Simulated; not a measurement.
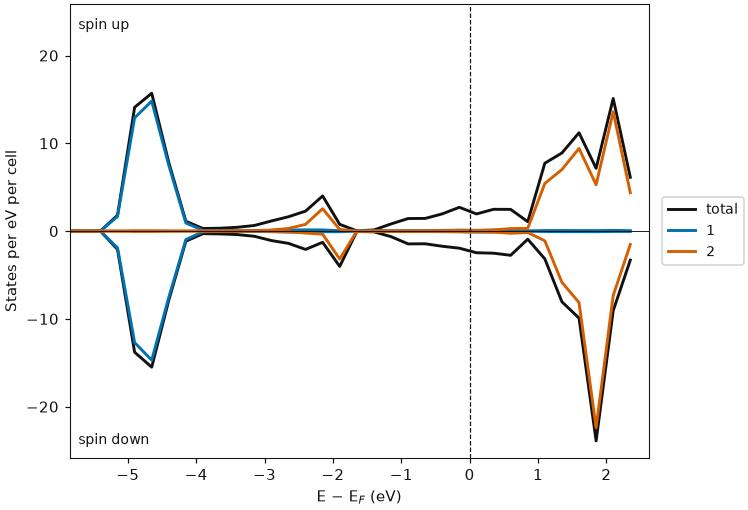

Density of states. Energies are counted from the Fermi level. The partial curves are projected on Löwdin-orthogonalised atomic shells. Spin-down states are drawn negative.

The material is CeAg, space group P1 (No. 1), 4 atoms in the cell, a distorted cell.

Level of theory: DFT with PBE, PAW plane waves, Ueff = 3.15 eV on Ce f, spin-polarised, 3×5×5 k mesh, 420 eV cutoff.

Q: The numbered curves are projections. Which is which? The candidates: Ag 4d, Ce 4f.

A: 1 is Ag 4d; 2 is Ce 4f.

Q: Metal or insulator, and how many states lie at the Fermi level?

A: It is a metal. The density of states at the Fermi level is about 4.5 per eV and cell (mean within 0.25 eV), or 1.1 per atom.

The run may have settled in a state above the lowest, so this need not be the ground state.

Timing: the run behind this (4 atoms in its input) took 2.1 min of wall time on one thread (processor not recorded). The program was a development build.
